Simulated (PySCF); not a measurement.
# Run report: C5H3N, geometry relaxation

C5H3N, computed with PBE0-D3(BJ)/def2-SVP geometry optimisation, gas phase (PySCF 2.14.0).

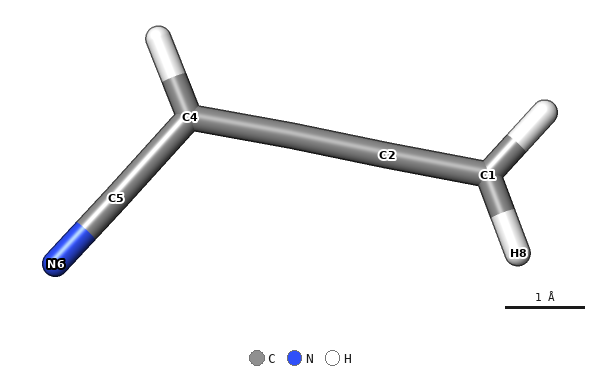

*The starting structure (stick view, seen on its broad side; atoms are numbered from 1 in the order of the input).*

Bond lengths as drawn: C–C 1.26 to 1.40 Å, C–H 1.08 Å and C–N 1.15 Å.

### Input
```
{"job": {"xc": "PBE0", "basis": "def2-SVP", "d3": "d3bj", "grid": 1, "kind": "geom"}, "charge": 0, "multiplicity": 1}
C     -2.328363     0.151713    -0.206464
C     -1.048519    -0.051898    -0.389952
C      0.174383    -0.262711    -0.577824
C      1.468652    -0.459021    -0.755872
C      2.430296     0.372991    -0.160624
N      3.227709     1.044845     0.319398
H     -3.071041    -0.484094    -0.661322
H     -2.682233     0.964131     0.407523
H      1.842679    -1.269962    -1.368913
```

The first line tells a small driver script what to run in PySCF; the rest is the geometry in Å.

Run on 1 CPU thread, shared host.

Run as:
```bash
OMP_NUM_THREADS=1 python <driver script> task.json out
```

### The program's output
```
step   0  E = -246.49043767  max force = 0.022925
step   1  E = -246.49227211  max force = 0.002070
step   2  E = -246.49228330  max force = 0.000753
step   3  E = -246.49228803  max force = 0.000857
step   4  E = -246.49228983  max force = 0.000257
optimisation converged
```

### Trajectory as extended XYZ (Å, eV, eV/Å), 5 frames, from step=0 to step=4
```
9
Properties=species:S:1:pos:R:3:forces:R:3 step=0 energy=-6707.34645
C    -2.3284    0.1517   -0.2065   -0.0879   0.0359   0.0306
C    -1.0485   -0.0519   -0.3900   -0.5185   0.0283   0.0318
C     0.1744   -0.2627   -0.5778    0.6044  -0.1559  -0.1280
C     1.4687   -0.4590   -0.7559   -0.1760  -0.1418  -0.1020
C     2.4303    0.3730   -0.1606   -0.5085  -0.4347  -0.3098
N     3.2277    1.0449    0.3194    1.1789   0.9748   0.6933
H    -3.0710   -0.4841   -0.6613   -0.3987  -0.3862  -0.2775
H    -2.6822    0.9641    0.4075   -0.1830   0.4844   0.3649
H     1.8427   -1.2700   -1.3689    0.0892  -0.4049  -0.3032
9
Properties=species:S:1:pos:R:3:forces:R:3 step=1 energy=-6707.39637
C    -2.3257    0.0387   -0.1643   -0.1065  -0.0019   0.0007
C    -1.0376   -0.1660   -0.3503    0.0451   0.0056   0.0046
C     0.2053   -0.3549   -0.5230   -0.0317   0.0147   0.0101
C     1.5072   -0.5466   -0.7001    0.0502  -0.0669  -0.0492
C     2.4933    0.2902   -0.1042   -0.0194   0.0039   0.0041
N     3.3090    0.9627    0.3739    0.0348   0.0107   0.0048
H    -3.0764   -0.6113   -0.6284    0.0262   0.0250   0.0187
H    -2.6821    0.8661    0.4602    0.0188  -0.0300  -0.0230
H     1.8711   -1.3739   -1.3247   -0.0174   0.0390   0.0293
9
Properties=species:S:1:pos:R:3:forces:R:3 step=2 energy=-6707.39667
C    -2.3307    0.0361   -0.1658   -0.0102  -0.0004  -0.0003
C    -1.0401   -0.1626   -0.3474    0.0055  -0.0043  -0.0022
C     0.2038   -0.3484   -0.5181    0.0107   0.0302   0.0214
C     1.5062   -0.5412   -0.6959    0.0100  -0.0300  -0.0231
C     2.5017    0.2893   -0.1055   -0.0387   0.0180   0.0148
N     3.3272    0.9546    0.3663    0.0114  -0.0078  -0.0072
H    -3.0777   -0.6154   -0.6311    0.0083  -0.0032  -0.0019
H    -2.6910    0.8612    0.4574    0.0025   0.0019   0.0010
H     1.8646   -1.3687   -1.3209    0.0005  -0.0043  -0.0025
9
Properties=species:S:1:pos:R:3:forces:R:3 step=3 energy=-6707.39680
C    -2.3309    0.0369   -0.1648    0.0440  -0.0042  -0.0042
C    -1.0392   -0.1591   -0.3445   -0.0138  -0.0036  -0.0018
C     0.2046   -0.3450   -0.5156    0.0046   0.0004   0.0001
C     1.5061   -0.5427   -0.6972   -0.0202   0.0257   0.0188
C     2.5006    0.2888   -0.1064    0.0056   0.0059   0.0040
N     3.3283    0.9528    0.3639   -0.0066  -0.0108  -0.0084
H    -3.0736   -0.6172   -0.6318   -0.0126  -0.0124  -0.0084
H    -2.6942    0.8607    0.4574   -0.0067   0.0150   0.0109
H     1.8622   -1.3703   -1.3222    0.0057  -0.0160  -0.0111
9
Properties=species:S:1:pos:R:3:forces:R:3 step=4 energy=-6707.39685
C    -2.3315    0.0368   -0.1645    0.0132  -0.0027  -0.0022
C    -1.0398   -0.1579   -0.3434   -0.0069  -0.0013  -0.0006
C     0.2041   -0.3428   -0.5140    0.0067   0.0043   0.0029
C     1.5052   -0.5409   -0.6962   -0.0036   0.0034   0.0030
C     2.5023    0.2884   -0.1071   -0.0021   0.0040   0.0021
N     3.3332    0.9497    0.3611   -0.0004  -0.0044  -0.0035
H    -3.0725   -0.6192   -0.6327   -0.0067  -0.0005   0.0002
H    -2.6968    0.8604    0.4574   -0.0022   0.0021   0.0013
H     1.8597   -1.3695   -1.3216    0.0020  -0.0049  -0.0032
```

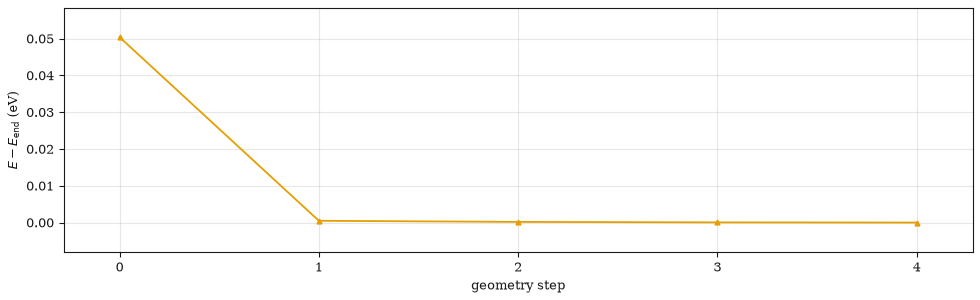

*Progress of the relaxation, step by step (steps are counted from 0).*

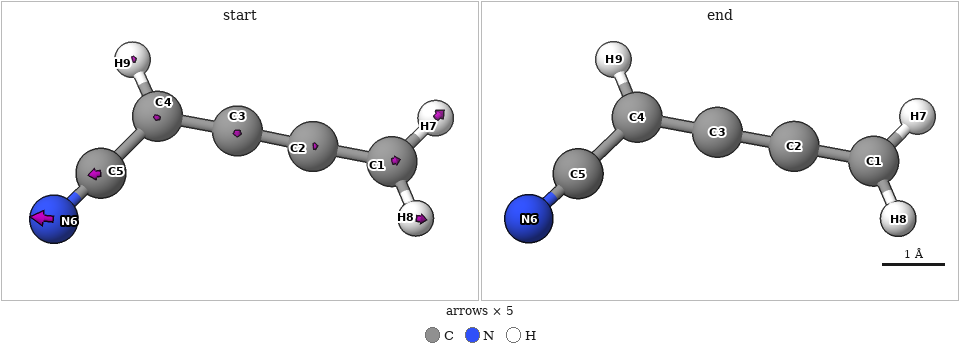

*Before (left) and after (right) the relaxation, at one scale (ball-and-stick view, seen at a tilt). The pink arrows give the displacements, magnified 5 times.*

Over 4 geometry steps the energy falls by 0.050 eV. Largest force component: 1.2 eV/Å at the start, 0.013 eV/Å at the end. The atom that moves furthest after the best rigid fit is N6 (0.082 Å). Largest moves by element: N 0.082 Å, C 0.046 Å, H 0.044 Å. Among the contacts that change: C4–C5 1.404 → 1.424 Å, C1–H7 1.078 → 1.095 Å, C2–C3 1.255 → 1.269 Å, C4–H9 1.083 → 1.097 Å. (Atoms are counted from 1 in the order of the input.)

### Results in brief

| quantity | value |
| --- | --- |
| outcome | converged |
| total energy | −246.492290 hartree |
| dipole moment | 4.50 D |
| point group | Cs |
| wall time | 18 s |
| peak memory | 0.46 GiB |

Hardware used: one thread of Arm Neoverse N1. The machine was shared with other jobs.
